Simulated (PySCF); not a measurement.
# Run report: C₆H₁₁N₂ (charge +1), NMR shielding calculation

C₆H₁₁N₂, charge +1, computed with GIAO PBE0/ANO-RCC-VDZP NMR shielding, non-relativistic, gas phase (PySCF 2.14.0).

The geometry comes from this level: GFN2-xTB. It belongs to a series of runs on one base structure; here: PBE0/ANO-RCC-VDZP; grid level 1; guess sap. Figures and captions count atoms from 1; the log counts them from 0 in places.

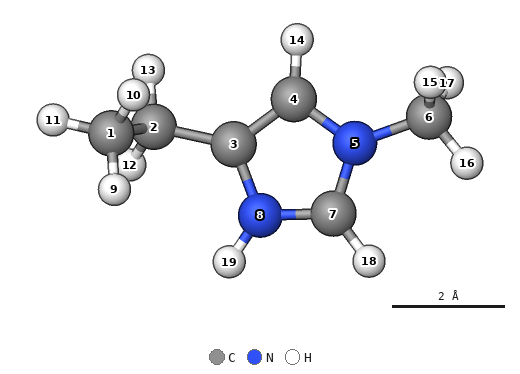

Figure 1. The structure as given in the input (ball-and-stick view, seen on its broad side; atoms are numbered from 1 in the order of the input). Bond lengths as drawn: C–C 1.37 to 1.53 Å, C–H 1.07 to 1.09 Å, C–N 1.32 to 1.44 Å and H–N 1.01 Å.

**Results in brief**

| quantity | value |
| --- | --- |
| outcome | converged |
| total energy | −344.242480 hartree |
| HOMO | −11.75 eV |
| LUMO | −4.93 eV |
| isotropic shielding, C | 44.3 to 172.6 ppm |
| isotropic shielding, N | 66.0 to 81.2 ppm |
| isotropic shielding, H | 22.0 to 30.6 ppm |
| hardware | 1 CPU thread, shared host |
| wall time | 49 s |
| peak memory | 0.78 GiB |

**Remarks**

Settings chosen away from the usual ones: PBE0/ANO-RCC-VDZP; grid level 1; guess sap.

**Input file**
```
{"job": {"kind": "nmr", "xc": "PBE0", "basis": "ANO-RCC-VDZP", "pop": false, "grid": 1, "scf": {"guess": "sap"}}, "charge": 1, "multiplicity": 1}
C     -2.780136     0.476171    -0.078359
C     -1.915686    -0.789776    -0.031326
C     -0.481719    -0.444465     0.128734
C      0.524249    -0.315668    -0.788347
N      1.651879     0.078540    -0.127603
C      2.927690     0.317410    -0.745626
C      1.361226     0.193777     1.159153
N      0.075370    -0.116070     1.334563
H     -2.689496     1.052088     0.839192
H     -2.489494     1.105988    -0.914660
H     -3.822099     0.199395    -0.203789
H     -2.236078    -1.418576     0.801109
H     -2.046445    -1.351680    -0.955610
H      0.510406    -0.483125    -1.845699
H      2.835004     1.094510    -1.504936
H      3.650159     0.634270     0.002939
H      3.286581    -0.593411    -1.226679
H      2.046358     0.483450     1.932270
H     -0.417573    -0.113579     2.217213
```

The first line tells a small driver script what to run in PySCF; the rest is the geometry in Å.

Launch command:
```bash
OMP_NUM_THREADS=1 python <driver script> task.json out
```

**The program's output**
```
final grid: 68512 points
cycle   1  E = -334.5361719614  dE =  6.887e+00  |g| = 5.037e+00  |ddm| = 1.694e+01
cycle   2  E = -303.5305155187  dE =  3.101e+01  |g| = 9.890e+00  |ddm| = 1.852e+01
cycle   3  E = -339.0449393391  dE = -3.551e+01  |g| = 4.172e+00  |ddm| = 9.727e+00
cycle   4  E = -343.1866931962  dE = -4.142e+00  |g| = 2.026e+00  |ddm| = 6.500e+00
cycle   5  E = -344.0893634365  dE = -9.027e-01  |g| = 7.858e-01  |ddm| = 1.940e+00
cycle   6  E = -344.2036540502  dE = -1.143e-01  |g| = 3.850e-01  |ddm| = 7.477e-01
cycle   7  E = -344.2371927997  dE = -3.354e-02  |g| = 1.455e-01  |ddm| = 4.943e-01
cycle   8  E = -344.2419907753  dE = -4.798e-03  |g| = 4.360e-02  |ddm| = 1.846e-01
cycle   9  E = -344.2424459610  dE = -4.552e-04  |g| = 1.155e-02  |ddm| = 4.973e-02
cycle  10  E = -344.2424776568  dE = -3.170e-05  |g| = 3.304e-03  |ddm| = 1.506e-02
cycle  11  E = -344.2424802941  dE = -2.637e-06  |g| = 6.205e-04  |ddm| = 3.492e-03
cycle  12  E = -344.2424803633  dE = -6.917e-08  |g| = 3.776e-04  |ddm| = 9.483e-04
cycle  13  E = -344.2424803950  dE = -3.177e-08  |g| = 8.834e-05  |ddm| = 3.425e-04
cycle  14  E = -344.2424803969  dE = -1.904e-09  |g| = 2.592e-05  |ddm| = 1.027e-04
cycle  15  E = -344.2424803970  dE = -1.049e-10  |g| = 1.778e-05  |ddm| = 3.602e-05
converged SCF energy = -344.2424803970

GIAO shielding tensors (ppm)
atom      isotropic    diamagn.    paramagn.     s11        s22        s33       span
  0 C      172.588     240.108     -67.520    162.003    164.893    190.868     28.866
  1 C      168.875     244.235     -75.360    154.205    172.336    180.085     25.880
  2 C       44.312     252.810    -208.499    -38.386     36.959    134.362    172.749
  3 C       69.461     256.797    -187.336      2.075     69.961    136.347    134.271
  4 N       66.004     318.522    -252.518    -45.494     50.614    192.892    238.386
  5 C      156.247     238.803     -82.557    136.364    137.503    194.874     58.510
  6 C       58.875     254.484    -195.608      7.078     43.630    125.918    118.840
  7 N       81.183     314.095    -232.912    -18.522     82.451    179.619    198.141
  8 H       30.645      30.110       0.535     25.900     29.932     36.102     10.202
  9 H       30.601      30.383       0.218     26.177     29.488     36.137      9.960
 10 H       29.935      26.509       3.426     25.630     26.630     37.544     11.914
 11 H       28.962      30.136      -1.174     24.522     27.599     34.765     10.243
 12 H       28.649      30.822      -2.173     23.594     27.943     34.410     10.816
 13 H       24.289      35.258     -10.969     20.536     24.908     27.423      6.887
 14 H       27.706      27.856      -0.149     23.280     25.985     33.854     10.575
 15 H       27.843      26.309       1.534     22.700     27.167     33.662     10.962
 16 H       27.703      26.770       0.933     23.331     25.810     33.967     10.636
 17 H       23.661      31.839      -8.178     19.735     24.881     26.367      6.632
 18 H       22.004      33.001     -10.997     16.540     22.847     26.625     10.085
```

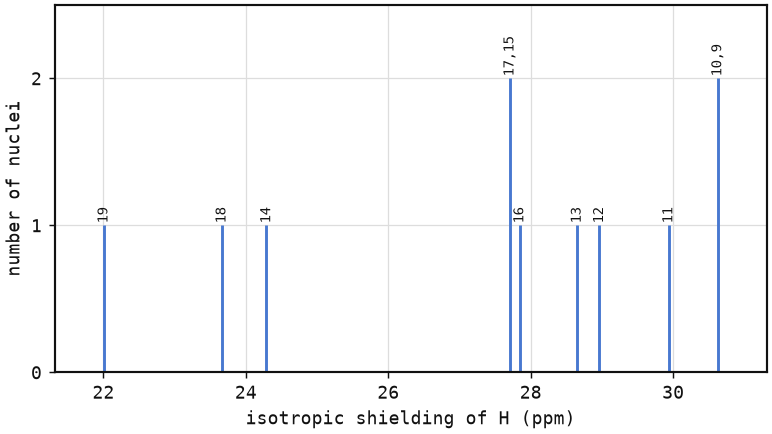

Figure 2. Isotropic shieldings of the hydrogen nuclei in this fixed geometry, labelled by atom number; shielding grows to the right, so chemical shift grows to the left. The least shielded is H19 (22.0 ppm), the most shielded H9 (30.6 ppm).

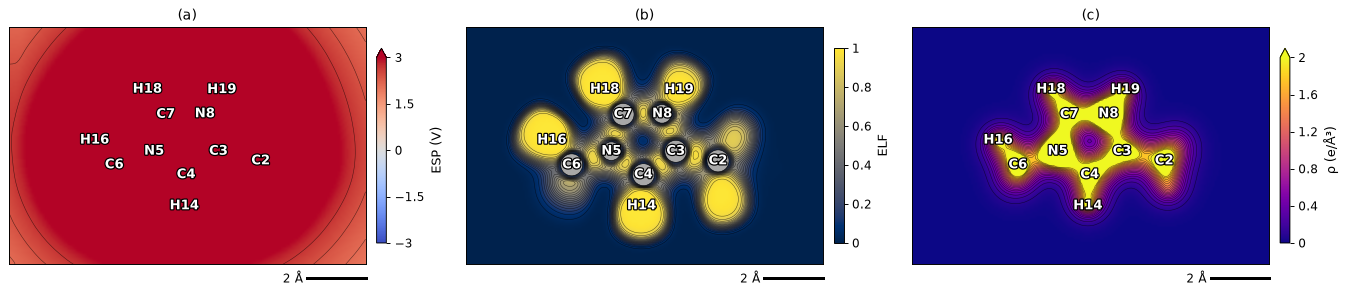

Figure 3. (a) electrostatic potential; (b) electron localisation function; (c) total electron density on the plane of atoms C4, N5 and C7. Grey discs, where drawn, cover atomic cores. C–N (1.37 Å): ρ at the midpoint is about 2.3 e/Å³; the ELF peaks at about 0.90 between the atoms, which marks a shared electron pair. The potential has no marked negative region in this plane.

Hardware: one thread of Intel Xeon Platinum 8488C. The machine was shared with other jobs.
